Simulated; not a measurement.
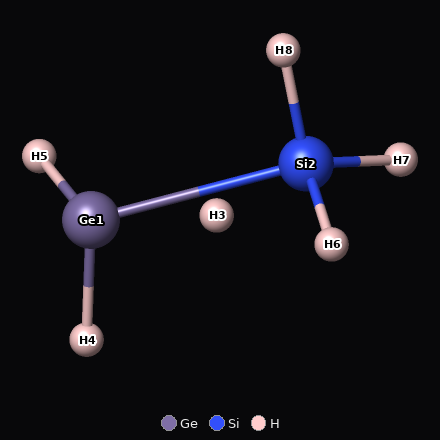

The system is the reacting system GeH6Si (fragments GeH₆Si where the first distance is long, GeH₂ + H₄Si where the second is long); the picture shows the reference structure. 
- Coordinates scanned: (1) distance Si2–H3 (bond that forms); (2) distance Ge1–H3 (bond that breaks).
- Relaxed at each point: all other coordinates.
- The grid has 13 × 13 points.
- Points are written as (first, second).
- Energies: eV, counted from a guessed transition structure relaxed with its forming and breaking bonds held.
- Energies and slopes of some neighbouring points disagree (a jump in structure or state, or too coarse a mesh). The reference is spin-restricted, so regions where a bond is pulled apart into radicals lie too high.
- Method: RKS B3LYP-D4/def2-SVP.

Its coordinates:

```yaml
atoms:
  - { symbol: Ge, position_ang: [-1.2459, 0.8876, 0.5172] }
  - { symbol: Si, position_ang: [0.8063, -0.8363, 0.1642] }
  - { symbol: H, position_ang: [0.0529, 0.4702, -0.9372] }
  - { symbol: H, position_ang: [-2.2112, 0.6874, -0.7199] }
  - { symbol: H, position_ang: [-0.7072, 2.3256, 0.1376] }
  - { symbol: H, position_ang: [-0.0358, -2.0333, 0.4064] }
  - { symbol: H, position_ang: [1.7878, -1.1551, -0.9167] }
  - { symbol: H, position_ang: [1.5531, -0.3460, 1.3485] }
```

Range: distance Si2–H3 (bond that forms) from 1.278 to 2.478 Å; distance Ge1–H3 (bond that breaks) from 1.359 to 3.159 Å.

Question: Predict the map.

Answer: The lowest grid point is at (2.478 Å, 1.551 Å), −1.38 eV from a guessed transition structure relaxed with its forming and breaking bonds held. It lies at the edge of the scanned range, so the true minimum may lie outside. Some other grid points that lie below all their computed neighbours, which need not make them true minima: (1.490 Å, 1.962 Å) (0.99 eV higher). The highest grid point, (2.478 Å, 3.159 Å), lies 3.52 eV above the lowest.

```csv
"second ↓, first →",1.278,1.332,1.406,1.490,1.582,1.680,1.783,1.890,2.001,2.116,2.233,2.354,2.478
3.159,0.42,0.14,−0.08,−0.16,−0.10,0.06,0.29,0.57,0.90,1.25,1.60,1.93,2.14
2.973,0.40,0.12,−0.10,−0.18,−0.13,0.03,0.25,0.52,0.85,1.19,1.52,1.84,1.83
2.792,0.37,0.10,−0.13,−0.22,−0.17,−0.02,0.21,0.47,0.78,1.11,1.42,1.52,1.50
2.615,0.34,0.06,−0.16,−0.25,−0.21,−0.07,0.15,0.40,0.70,1.00,1.19,1.17,1.13
2.443,0.31,0.03,−0.20,−0.30,−0.26,−0.13,0.08,0.31,0.59,0.85,0.83,0.79,0.73
2.277,0.28,−0.01,−0.24,−0.34,−0.32,−0.19,0.00,0.22,0.52,0.51,0.45,0.38,0.30
2.116,0.25,−0.03,−0.27,−0.38,−0.36,−0.25,−0.07,0.12,0.20,0.14,0.05,−0.05,−0.15
1.962,0.24,−0.03,−0.27,−0.39,−0.38,−0.28,−0.13,0.00,−0.11,−0.23,−0.35,−0.47,−0.58
1.815,0.29,0.03,−0.22,−0.34,−0.35,−0.28,−0.17,−0.09,−0.39,−0.54,−0.69,−0.82,−0.95
1.677,0.42,0.11,−0.08,−0.21,−0.23,−0.18,−0.13,−0.13,−0.61,−0.78,−0.95,−1.10,−1.24
1.551,0.69,0.36,0.06,0.06,0.03,−0.01,−0.24,−0.46,−0.68,−0.88,−1.06,−1.23,−1.38
1.440,1.11,0.78,0.46,0.24,0.45,0.23,−0.05,−0.31,−0.55,−0.76,−0.96,−1.14,−1.29
1.359,1.60,1.26,0.92,0.69,0.94,0.57,0.26,−0.01,−0.27,−0.49,−0.70,−0.88,−1.04
```

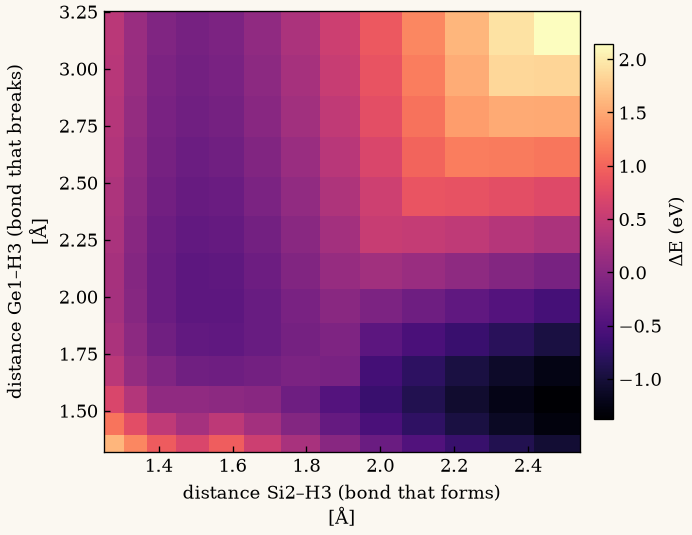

In the figure: one coloured cell a grid point.

Each point was launched as `dft run input.yaml --threads 1 --pin off --max-ram 2560MiB --backend cpu --events-out ev --progress --plain --runs-dir out`. Time for the 169 points that were run: 17 min on 1 thread of Intel(R) Xeon(R) 6975P-C (Granite Rapids), on a shared host.
